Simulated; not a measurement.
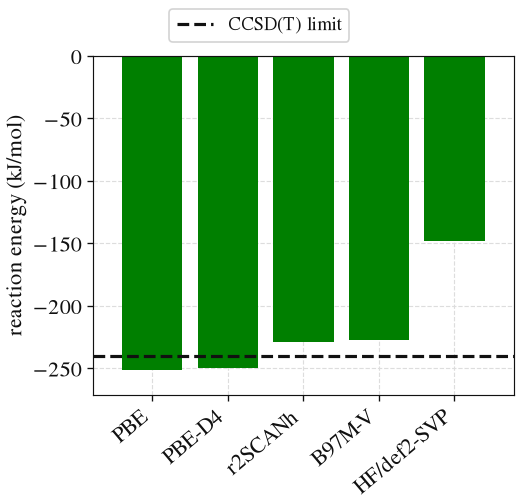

Electronic reaction energy of C₂H₆Se (CC[SeH]) + F ([F]) [doublet] → C₂H₅Se (CC[Se]) [doublet] + HF (F) (SMILES in brackets) at several levels (functionals in def2-TZVPP unless a basis is named), isolated molecules at PBE0-D4 triple-zeta geometries, minima by their frequencies, no zero-point or thermal terms. The line is frozen-core CCSD(T) at the basis limit (MP2 extrapolated from triple and quadruple zeta, plus CCSD(T) less MP2 in a smaller set). No dispersion term is added to PBE and r2SCANh. The distance of HF/def2-SVP to the limit includes basis error. The limit lies 10.0 kJ/mol from CCSD(T)/def2-TZVPP, so the line itself is uncertain by a part of that.

**Which level comes closest to the line (CCSD(T) limit), and which misses most?**

Closest PBE-D4 (−249.5 kJ/mol), against −240.5 kJ/mol; farthest HF/def2-SVP (−148.4 kJ/mol).

**Give the values.**

```tsv
level	kJ/mol	less CCSD(T) limit
PBE	−251.4	−10.9
PBE-D4	−249.5	−9.1
r2SCANh	−229.2	11.3
B97M-V	−227.4	13.1
HF/def2-SVP	−148.4	92.1
CCSD(T) limit	−240.5	0.0
```

Known limits of this run: no scalar relativity up to krypton; outer-core shells are correlated without core-valence functions, which makes the correlated values less sure.
